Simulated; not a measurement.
# RePt4 (element-swapped structure): how the settings move a relaxation

Aim: see which settings change the result for RePt4 (element-swapped structure), by how much, and at what cost.

Program: an electronic-structure code. Level of theory: reference: DFT PBE, plane waves, PAW, scalar-relativistic, no spin polarisation. These are calculated values, not measurements.

## 1. Starting point

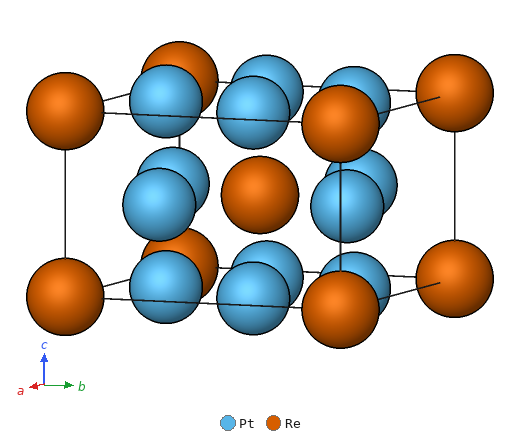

Start, viewed slightly off an axis; platinum blue, rhenium orange. Atoms on the faces are drawn again on the opposite ones. The cell drawn here is the conventional one.

As a file:

```
CELL_PARAMETERS angstrom
0.00000 0.00000 3.81508
3.04064 -3.04064 1.90754
3.04064 3.04064 -1.90754
ATOMIC_POSITIONS crystal
Pt 0.40000 0.80000 0.60000
Pt 0.20000 0.40000 0.80000
Pt 0.60000 0.20000 0.40000
Pt 0.80000 0.60000 0.20000
Re 0.00000 0.00000 0.00000
```

## 2. Reference

Contents of input.yaml:

```yaml
crystal:
  lattice:
    - [0.0, 0.0, 3.815085]
    - [3.040643, -3.040643, 1.907542]
    - [3.040643, 3.040643, -1.907542]
  atoms:
    - { symbol: Pt, position: [0.4, 0.8, 0.6] }
    - { symbol: Pt, position: [0.2, 0.4, 0.8] }
    - { symbol: Pt, position: [0.6, 0.2, 0.4] }
    - { symbol: Pt, position: [0.8, 0.6, 0.2] }
    - { symbol: Re, position: [0.0, 0.0, 0.0] }
  symmetry: { tolerance: 0.0003 }
kpoints:
  mp_grid: { grid: [6, 6, 6], shift: [0, 0, 0] }
magnetization:
  spin_polarized: false
scf:
  occupations: { method: cold, width: 0.0298 }
hamiltonian:
  pseudopotentials: { kind: paw }
  xc: pbe
basis:
  ecutwfc: 420
output:
  forces: true
  stress: true
  eigenvalues: true
relax:
  max_steps: 40
  cell: {}
```

Launch:

```console
> dft run input.yaml --threads 1 --pin off --max-ram 2560MiB --backend cpu --events-out ev --progress --plain --runs-dir out
```

Standard output, shortened:

```text
Warning: RAYON_NUM_THREADS=1 ignored (pool sized by the plan → 1); use --threads N
[...]
Pseudopotentials: kind: paw
Pseudopotential: Pt, paw, valence charge 18, recommended cutoff 420 eV (normal), Pt.paw
Pseudopotential: Re, paw, valence charge 15, recommended cutoff 420 eV (normal), Re.paw
Functional definition: PBE
[...]
Crystal: 5 atoms, lattice volume = 70.545 Å³
Basis set: ecut = 420 eV, 1359 PW (Γ), exchange–correlation on 54×64×64 points (8 copies of the dense FFT grid, shifted against one another)
Bands: 53, of which v1, the nominal top of the filled ones, is band 44 counted from 1 (43 counted from 0)
Symmetry: 8 space group operations
Space group: I4/m (ITA 87), of the structure as read, at distance tolerance 1.2e-3 Å
k-points: 36 of 216
[...]
SCF iter   1: F=—  HF=-60960.100373 eV  |F-HF|=—  |Δ(HF+E_count)|=         —  Δρ=7.55e-3  dr2=1.89e-2  ethr=1.77e-3  ⟨swp⟩=6.1  Hψ=6520  notcnv=0  defer=3
[...]
relax step   1: F+E_penalty+E_count = -60960.10270526 eV  Δ(F+E_penalty+E_count) = +0.000e0 eV  max|allowed force component| = 8.111e-1 eV/Å  Δτ_max = 0.0000 Å  P = +28.676 GPa  Ω = 70.545 Å³  (6 SCF iters, dr2 threshold 1.00e-7 eV, accepted)
[...]
Free energy (F): -60960.660822 eV
[...]
E sigma→0 (E₀):  -60960.660914 eV
Entropy (-TS):   0.000276 eV (0.055 meV/atom)
Fermi energy:    23.185306 eV
[...]
--- Forces (eV/Å), atoms counted from 1 ---
  atom   1  Pt    -0.00179340     0.00099065     0.00000000
  atom   2  Pt    -0.00099065    -0.00179340    -0.00000000
  atom   3  Pt     0.00179340    -0.00099065    -0.00000000
  atom   4  Pt     0.00099065     0.00179340     0.00000000
  atom   5  Re     0.00000000    -0.00000000    -0.00000000
[...]
--- Stress (GPa, compression-positive) ---
       -0.045634       0.000000       0.000000
       -0.000000      -0.045634      -0.000000
       -0.000000      -0.000000      -0.000612
  P = ⅓ Tr σ = -0.0306 GPa (-0.306 kbar)
--- Band table (eV; the first three rows and the last of 36) ---
[...]
--- Relaxed structure (5 steps of the walk, 5 accepted, 1 SCFs on fresh bases) ---
  F+E_penalty+E_count = -60960.66082158 eV   max|allowed force component| = 1.793e-3 eV/Å   (the final SCF, on the basis selected at the relaxed cell)
  cell:  # Å, volume = 76.6579 Å³
    - [4.493948712771798e-18, -3.2261318753659846e-7, 3.923806121486797]
    - [3.125429147202096, -3.1254293085086795, 1.961902803772328]
    - [3.125429147202096, 3.1254293085086795, -1.961902803772328]
  atoms:
    - { symbol: Pt, position: [0.39691488003129166, 0.808869541775266, 0.6026993018378493] }
    - { symbol: Pt, position: [0.2057844218065575, 0.3973006981621508, 0.808869541775266] }
    - { symbol: Pt, position: [0.6030851199687082, 0.19113045822473412, 0.3973006981621508] }
    - { symbol: Pt, position: [0.7942155781934424, 0.6026993018378493, 0.19113045822473418] }
    - { symbol: Re, position: [-1.426278044800458e-20, 3.565700322219557e-20, 7.131400644440502e-21] }
```

Run time: 38 s. Hardware: 1 thread of Arm Neoverse V2, shared host; peak memory 0.42 GiB.

## 3. Changed: mp_grid.shift [0.5, 0.5, 0.5], occupations.method tetrahedron, width left out

input.yaml: that of step 2 with these lines changed.

```diff
@@ -13,3 +13,3 @@
 kpoints:
-  mp_grid: { grid: [6, 6, 6], shift: [0, 0, 0] }
+  mp_grid: { grid: [6, 6, 6], shift: [0.5, 0.5, 0.5] }
 magnetization:
@@ -17,3 +17,3 @@
 scf:
-  occupations: { method: cold, width: 0.0298 }
+  occupations: { method: tetrahedron }
 hamiltonian:
```

Launch:

```console
> dft run input.yaml --threads 1 --pin off --max-ram 2560MiB --backend cpu --events-out ev --progress --plain --runs-dir out
```

Standard output, shortened:

```text
Warning: relax: with tetrahedron occupations the Hellmann–Feynman forces and the energy need not agree along the walk (scf.occupations.method in the input reference, under Limitations); prefer a smearing scheme for the relaxation and re-run the relaxed geometry with tetrahedron [...]
Warning: output.forces, output.stress, relax.cell or npt_langevin: where a Kohn–Sham band that disperses or a degenerate level is filled in part under the method tetrahedron, the forces or the stress that this run publishes need not agree with its energy (scf.occupations.method in the [...]
Warning: crystal.symmetry: narrowed to the stabiliser of the k-point mesh — unitary ops 8 → 2; excluded 6 operations that carry a point of the 6×6×6 mesh (shift [0.5, 0.5, 0.5]) off the mesh (the run samples exactly the mesh kpoints.mp_grid names, as under crystal.symmetry.detect: false, [...]
Warning: RAYON_NUM_THREADS=1 ignored (pool sized by the plan → 1); use --threads N
[...]
Pseudopotentials: kind: paw
Pseudopotential: Pt, paw, valence charge 18, recommended cutoff 420 eV (normal), Pt.paw
Pseudopotential: Re, paw, valence charge 15, recommended cutoff 420 eV (normal), Re.paw
Functional definition: PBE
[...]
Crystal: 5 atoms, lattice volume = 70.545 Å³
[...]
--- Forces (eV/Å), atoms counted from 1 ---
  atom   1  Pt     0.00165433     0.00204966    -0.00002071
  atom   2  Pt     0.00387750    -0.00055267     0.00030488
  atom   3  Pt    -0.00165433    -0.00204966     0.00002071
  atom   4  Pt    -0.00387750     0.00055267    -0.00030488
  atom   5  Re     0.00000000     0.00000000     0.00000000
[...]
--- Stress (GPa, compression-positive) ---
       -0.017875       0.004991       0.000509
        0.004991      -0.008865      -0.001715
        0.000509      -0.001715      -0.006877
  P = ⅓ Tr σ = -0.0112 GPa (-0.112 kbar)
--- Band table (eV; the first three rows and the last of 108) ---
[...]
--- Relaxed structure (7 steps of the walk, 6 accepted, 1 SCFs on fresh bases) ---
  F+E_penalty+E_count = -60960.64529494 eV   max|allowed force component| = 3.878e-3 eV/Å   (the final SCF, on the basis selected at the relaxed cell)
  cell:  # Å, volume = 76.6886 Å³
    - [-0.0009533049026442911, -0.001015165507811682, 3.92578496593855]
    - [3.1258173069640325, -3.1261227601588697, 1.9629412719595616]
    - [3.125394473839272, 3.1247466222564038, -1.96446085021007]
  atoms:
    - { symbol: Pt, position: [0.39683930231667724, 0.8087707528123508, 0.6034079333750474] }
    - { symbol: Pt, position: [0.20605202940265568, 0.3967040274457609, 0.8084481316129658] }
    - { symbol: Pt, position: [0.6031606976833226, 0.19122924718764944, 0.39659206662495283] }
    - { symbol: Pt, position: [0.7939479705973442, 0.6032959725542391, 0.1915518683870342] }
    - { symbol: Re, position: [-3.552352792955173e-22, 7.13140066276245e-21, 7.131400626116208e-21] }
```

Run time: 2.6 min. Hardware: 1 thread of Arm Neoverse V2, shared host; peak memory 0.56 GiB.

Changing the k-point mesh and smearing moves the energy by +3.1 meV/atom (σ→0 values). More than one kind of setting changed, and this run alone doesn't tell their shares apart. Cost: 70 SCF cycles against 33, 2.6 min against 38 s.

## 4. Changed: chi_scale 0.3, ecutwfc 350 eV

input.yaml: that of step 2 with these lines changed.

```diff
@@ -18,2 +18,3 @@
   occupations: { method: cold, width: 0.0298 }
+  initial_density: { chi_scale: 0.3 }
 hamiltonian:
@@ -22,3 +23,3 @@
 basis:
-  ecutwfc: 420
+  ecutwfc: "350 eV"
 output:
```

Launch:

```console
> dft run input.yaml --threads 1 --pin off --max-ram 2560MiB --backend cpu --events-out ev --progress --plain --runs-dir out
```

Standard output, shortened:

```text
Warning: basis.ecutwfc = 350 eV is below the records' recommended 420 eV, and the density's cutoff is lower with it unless basis.ecutrho_ratio is high enough to keep the records' density cutoff: compare with a run at a higher cutoff
Warning: RAYON_NUM_THREADS=1 ignored (pool sized by the plan → 1); use --threads N
[...]
Pseudopotentials: kind: paw
Pseudopotential: Pt, paw, valence charge 18, recommended cutoff 420 eV (normal), Pt.paw
Pseudopotential: Re, paw, valence charge 15, recommended cutoff 420 eV (normal), Re.paw
Functional definition: PBE
[...]
Crystal: 5 atoms, lattice volume = 70.545 Å³
Basis set: ecut = 350 eV, 1021 PW (Γ), exchange–correlation on 48×60×60 points (8 copies of the dense FFT grid, shifted against one another)
Bands: 53, of which v1, the nominal top of the filled ones, is band 44 counted from 1 (43 counted from 0)
Symmetry: 8 space group operations
Space group: I4/m (ITA 87), of the structure as read, at distance tolerance 1.2e-3 Å
k-points: 36 of 216
[...]
--- Stress (GPa, compression-positive) ---
        0.047004      -0.000000      -0.000000
        0.000000       0.047004       0.000000
       -0.000000       0.000000       0.046132
  P = ⅓ Tr σ = 0.0467 GPa (0.467 kbar)
--- Band table (eV; the first three rows and the last of 36) ---
[...]
--- Relaxed structure (8 steps of the walk, 8 accepted, 2 SCFs on fresh bases) ---
  F+E_penalty+E_count = -60960.62316315 eV   max|allowed force component| = 1.594e-3 eV/Å   (the final SCF, on the basis selected at the relaxed cell)
  cell:  # Å, volume = 76.6185 Å³
    - [4.4802324570143936e-18, -3.226142126299485e-7, 3.9238185892594246]
    - [3.1246214967873263, -3.1246216580944215, 1.9619090377250468]
    - [3.1246214967873263, 3.1246216580944215, -1.9619090377250468]
  atoms:
    - { symbol: Pt, position: [0.39694601789287903, 0.8088029516198244, 0.6026949874055821] }
    - { symbol: Pt, position: [0.20574896951270322, 0.397305012594418, 0.8088029516198245] }
    - { symbol: Pt, position: [0.6030539821071211, 0.19119704838017565, 0.397305012594418] }
    - { symbol: Pt, position: [0.794251030487297, 0.6026949874055821, 0.19119704838017573] }
    - { symbol: Re, position: [-1.782849863931143e-21, -2.264219704609487e-19, -2.299876707831683e-19] }
```

It took 49 s on 1 thread of Arm Neoverse V2, shared host; peak memory 0.37 GiB.

Changing the start and cutoff moves the energy by +7.5 meV/atom. The lower cutoff gives the higher energy: the smaller basis describes the state less well. The log warns that the cutoff is under what these potentials recommend, so the shift is basis error. These settings are too coarse to quote as the system's properties.

## 5. Changed: ecutrho_ratio 12

input.yaml: that of step 2 with these lines changed.

```diff
@@ -23,2 +23,3 @@
   ecutwfc: 420
+  ecutrho_ratio: 12
 output:
```

Launch:

```console
> dft run input.yaml --threads 1 --pin off --max-ram 2560MiB --backend cpu --events-out ev --progress --plain --runs-dir out
```

Standard output, shortened:

```text
Warning: RAYON_NUM_THREADS=1 ignored (pool sized by the plan → 1); use --threads N
[...]
Pseudopotentials: kind: paw
Pseudopotential: Pt, paw, valence charge 18, recommended cutoff 420 eV (normal), Pt.paw
Pseudopotential: Re, paw, valence charge 15, recommended cutoff 420 eV (normal), Re.paw
Functional definition: PBE
[...]
Crystal: 5 atoms, lattice volume = 70.545 Å³
Basis set: ecut = 420 eV, 1359 PW (Γ), exchange–correlation on 90×120×120 points (8 copies of the dense FFT grid, shifted against one another)
Bands: 53, of which v1, the nominal top of the filled ones, is band 44 counted from 1 (43 counted from 0)
Symmetry: 8 space group operations
Space group: I4/m (ITA 87), of the structure as read, at distance tolerance 1.2e-3 Å
k-points: 36 of 216
[...]
SCF iter   1: F=—  HF=-60960.100570 eV  |F-HF|=—  |Δ(HF+E_count)|=         —  Δρ=7.62e-3  dr2=1.89e-2  ethr=1.77e-3  ⟨swp⟩=6.2  Hψ=6524  notcnv=0  defer=3
[...]
       -0.000000      -0.000000      -0.000629
  P = ⅓ Tr σ = -0.0306 GPa (-0.306 kbar)
--- Band table (eV; the first three rows and the last of 36) ---
[...]
--- Relaxed structure (5 steps of the walk, 5 accepted, 1 SCFs on fresh bases) ---
  F+E_penalty+E_count = -60960.66080586 eV   max|allowed force component| = 1.794e-3 eV/Å   (the final SCF, on the basis selected at the relaxed cell)
  cell:  # Å, volume = 76.6579 Å³
    - [4.493948362761192e-18, -3.2261317923596945e-7, 3.923806020529799]
    - [3.1254292589662596, -3.1254294202728383, 1.96190275329382]
    - [3.1254292589662596, 3.1254294202728383, -1.96190275329382]
  atoms:
    - { symbol: Pt, position: [0.396914887153047, 0.8088695308096782, 0.602699305115772] }
    - { symbol: Pt, position: [0.20578441796272495, 0.3973006948842282, 0.8088695308096783] }
    - { symbol: Pt, position: [0.6030851128469531, 0.19113046919032198, 0.39730069488422814] }
    - { symbol: Pt, position: [0.794215582037275, 0.6026993051157719, 0.19113046919032195] }
    - { symbol: Re, position: [-2.2820474735015335e-19, 1.0697100966658693e-19, -3.4943863157752426e-19] }
```

Wall time 42 s (1 thread of Arm Neoverse V2, shared host); peak memory 0.56 GiB.

Changing the numerical grids hardly moves the energy: 0.0 meV/atom.

## 6. Changing settings: mp_grid.shift [0.5, 0.5, 0.5], ecutrho_ratio 9

input.yaml: that of step 2 with these lines changed.

```diff
@@ -13,3 +13,3 @@
 kpoints:
-  mp_grid: { grid: [6, 6, 6], shift: [0, 0, 0] }
+  mp_grid: { grid: [6, 6, 6], shift: [0.5, 0.5, 0.5] }
 magnetization:
@@ -23,2 +23,3 @@
   ecutwfc: 420
+  ecutrho_ratio: 9
 output:
```

Launch:

```console
> dft run input.yaml --threads 1 --pin off --max-ram 2560MiB --backend cpu --events-out ev --progress --plain --runs-dir out
```

Standard output, shortened:

```text
Warning: crystal.symmetry: narrowed to the stabiliser of the k-point mesh — unitary ops 8 → 2; excluded 6 operations that carry a point of the 6×6×6 mesh (shift [0.5, 0.5, 0.5]) off the mesh (the run samples exactly the mesh kpoints.mp_grid names, as under crystal.symmetry.detect: false, [...]
Warning: RAYON_NUM_THREADS=1 ignored (pool sized by the plan → 1); use --threads N
[...]
Pseudopotentials: kind: paw
Pseudopotential: Pt, paw, valence charge 18, recommended cutoff 420 eV (normal), Pt.paw
Pseudopotential: Re, paw, valence charge 15, recommended cutoff 420 eV (normal), Re.paw
Functional definition: PBE
[...]
Crystal: 5 atoms, lattice volume = 70.545 Å³
Basis set: ecut = 420 eV, 1359 PW (Γ), exchange–correlation on 80×96×96 points (8 copies of the dense FFT grid, shifted against one another)
Bands: 53, of which v1, the nominal top of the filled ones, is band 44 counted from 1 (43 counted from 0)
Symmetry: 2 space group operations
k-points: 108 of 216
[...]
--- Stress (GPa, compression-positive) ---
       -0.033107      -0.001198       0.000864
       -0.001198      -0.035855      -0.000291
        0.000864      -0.000291      -0.036595
  P = ⅓ Tr σ = -0.0352 GPa (-0.352 kbar)
--- Band table (eV; the first three rows and the last of 108) ---
[...]
--- Relaxed structure (6 steps of the walk, 6 accepted, 1 SCFs on fresh bases) ---
  F+E_penalty+E_count = -60960.64485411 eV   max|allowed force component| = 2.623e-3 eV/Å   (the final SCF, on the basis selected at the relaxed cell)
  cell:  # Å, volume = 76.7008 Å³
    - [-0.0032050927530404725, -0.001528574123313062, 3.925446547377062]
    - [3.1247610316982786, -3.126279786010018, 1.9613865652295976]
    - [3.1273923131844295, 3.125705975163183, -1.9664955171579968]
  atoms:
    - { symbol: Pt, position: [0.3962997813710571, 0.8091709147167775, 0.6029772165888743] }
    - { symbol: Pt, position: [0.20613486129114614, 0.39733926801787167, 0.8089202119352579] }
    - { symbol: Pt, position: [0.6037002186289427, 0.1908290852832225, 0.3970227834111258] }
    - { symbol: Pt, position: [0.7938651387088537, 0.6026607319821281, 0.19107978806474235] }
    - { symbol: Re, position: [1.420941117182068e-21, 7.131400571146847e-21, 7.131400717731811e-21] }
```

Run time: 2.1 min. Hardware: 1 thread of Arm Neoverse V2, shared host; peak memory 0.64 GiB.

Changing the k-point mesh and numerical grids moves the energy by +3.2 meV/atom. Of the settings changed, the mesh is the one that moves energies this far. Cost: 37 SCF cycles against 33, 2.1 min against 38 s.

## 7. All runs together

| run | ending | energy change | pressure (GPa) | gap (eV) | force (eV/Å) | cycles | time |
| --- | --- | --- | --- | --- | --- | --- | --- |
| reference | converged | 0 | 0.0 | 0.00 | 0.00 | 33 | 38 s |
| 1: mp_grid.shift [0.5, 0.5, 0.5], occupations.method tetrahedron, width left out | converged | +3.1 meV/atom (σ→0) | 0.0 | 0.00 | 0.00 | 70 | 2.6 min |
| 2: chi_scale 0.3, ecutwfc 350 eV | converged | +7.5 meV/atom | 0.0 | 0.00 | 0.00 | 55 | 49 s |
| 3: ecutrho_ratio 12 | converged | 0.0 meV/atom | 0.0 | 0.00 | 0.00 | 33 | 42 s |
| 4: mp_grid.shift [0.5, 0.5, 0.5], ecutrho_ratio 9 | converged | +3.2 meV/atom | 0.0 | 0.00 | 0.00 | 37 | 2.1 min |

What this shows: Run 2 ran under the cutoff that the potentials recommend, as the log warns, so basis error is mixed into its values. Of the variants the dearest is «mp_grid.shift [0.5, 0.5, 0.5], occupations.method tetrahedron, width left out» (2.6 min), the cheapest «ecutrho_ratio 12» (42 s), on a shared host.

The reference has limits of its own: it is run without spin, though an odd electron count or open d shells could carry moments; its mesh is coarse for a cell with so small a gap or none.
